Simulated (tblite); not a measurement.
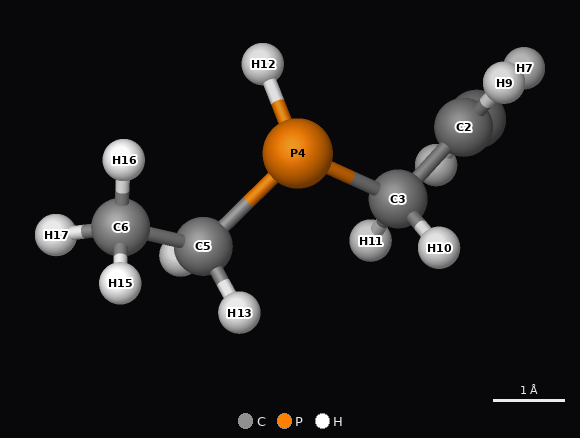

C5H11P, before the relaxation. Style: ball-and-stick. Shown at a tilt.

Theory: GFN2-xTB geometry optimisation, gas phase in tblite.

```xyz
17

C     3.1748   -0.5435   -0.9050
C     2.4708   -0.0695    0.1252
C     1.1061   -0.5491    0.3145
P    -0.2019    0.7586    0.2728
C    -1.7904   -0.1392   -0.1820
C    -3.0032    0.7417   -0.0811
H     4.1928   -0.2464   -1.1197
H     2.6830   -1.2409   -1.5646
H     2.9492    0.6154    0.7966
H     1.0557   -1.0260    1.3321
H     0.8813   -1.3295   -0.4600
H     0.0556    1.8201   -0.6437
H    -1.8799   -0.9397    0.6101
H    -1.7034   -0.6070   -1.1959
H    -3.6208    0.3533    0.7500
H    -2.7994    1.7962    0.1647
H    -3.5773    0.6176   -1.0156
```

What does the optimiser find from here?

Over 119 geometry steps the energy falls by 23.2 kcal/mol. The largest moves after the best rigid fit, 1.16 Å, are those of H15 and H16. By element the largest moves are H 1.16 Å, C 0.33 Å, P 0.22 Å. Near-neighbour distances that change, for instance: C5–H13 1.130 → 1.095 Å, C3–H10 1.125 → 1.095 Å, C2–C3 1.459 → 1.489 Å, C3–P4 1.850 → 1.876 Å. Among the angles between lasting bonds that change: C3–P4–H12 114.4° → 94.9°, C5–P4–H12 110.6° → 95.2°, C3–P4–C5 105.4° → 97.8°. Among other motions, groups turn about C5–C6 by about 55°, C3–P4 by about 20°.

The structure at the end:

```xyz
17

C     3.1434   -0.2173   -0.9192
C     2.4100   -0.2286    0.1793
C     1.0085   -0.7270    0.2400
P    -0.1720    0.7100    0.4834
C    -1.7471   -0.1771    0.0225
C    -2.9007    0.8034   -0.1434
H     4.1489    0.1666   -0.9309
H     2.7676   -0.6011   -1.8545
H     2.8055    0.1652    1.1064
H     0.8765   -1.3895    1.1016
H     0.7448   -1.2690   -0.6717
H     0.0429    1.2584   -0.7912
H    -1.9714   -0.8841    0.8275
H    -1.5958   -0.7492   -0.8973
H    -3.0606    1.3633    0.7757
H    -2.6878    1.5139   -0.9404
H    -3.8196    0.2742   -0.3894
```

After the run, drawn alike:

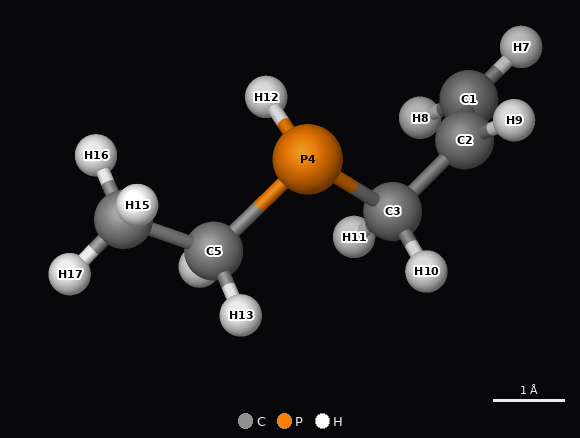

Timing: the GFN2-xTB geometry optimisation behind this (17 atoms in its input) took 0.39 s of wall time on one thread of AMD EPYC 9R45, with a peak memory of 0.18 GiB. The host was shared with other jobs.
